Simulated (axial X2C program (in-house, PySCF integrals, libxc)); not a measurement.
**PdCa: relativistic diatomic calculation**

PdCa, single determinant with Ω = 1 (not the lowest found). Level asked for: PBE0, two-component X2C with atomic mean-field Coulomb and Gaunt terms, Pd dyall-cv3z, Ca dyall-cv3z (cores contracted) (axial X2C program (in-house, PySCF integrals, libxc)).

**The input**
```
{"zs": [46, 20], "q": 0, "bas": ["dyall-cv3z", "dyall-cv3z"], "levels": ["PBE0", "HF", "M06"], "cc": true, "r0": 2.91, "thr": -1.0, "nmax": 90, "npts": 10, "nst": 2, "ntry": 6}
```

The line is the task of a batch: nuclear charges, charge, bases, the levels to run, a first guess of the distance and further settings. This report covers PBE0 with spin-orbit coupling. The log is that of the reference distance 2.359 Å, started from orbitals converged before.

Hardware: 1 thread of Intel Xeon (Granite Rapids), 128 GiB of memory available, shared host.

The run was one of a batch that the task file lists, launched with:
```bash
python <driver script> task.json out
```

**The program's output**
```
two-component X2C + atomic mean field  PBE0
basis functions 255  fitting functions 1014  grid points 5801
iter        total energy     max residual
   1      -5723.113543369     6.33e-05
   2      -5723.113543371     5.54e-06
converged
one-electron -8297.57611796  Coulomb 2552.01554656  exact exchange -44.55719078  xc functional -136.61644541  nuclear repulsion 206.37686903  atomic mean-field constant -2.75620481
```

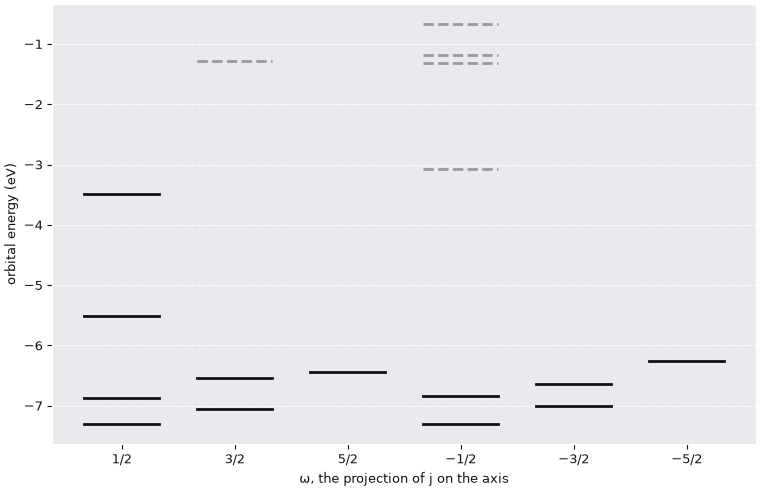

*Orbital energies near the frontier at 2.36 Å, filled (solid) and empty (dashed).*

The highest filled spinor (1/2; 51 % Ca p, 18 % Ca s) lies at −3.48 eV, the lowest empty one (−1/2; 47 % Ca s, 44 % Pd s) at −3.07 eV.

**Outcome**

```tsv
quantity	value
outcome	not converged in a step after the SCF shown
wall time	20 s
peak memory	0.84 GiB
```

**Diagnosis**

The SCF whose log is shown converged, but a later step did not. The run therefore gave no full result.
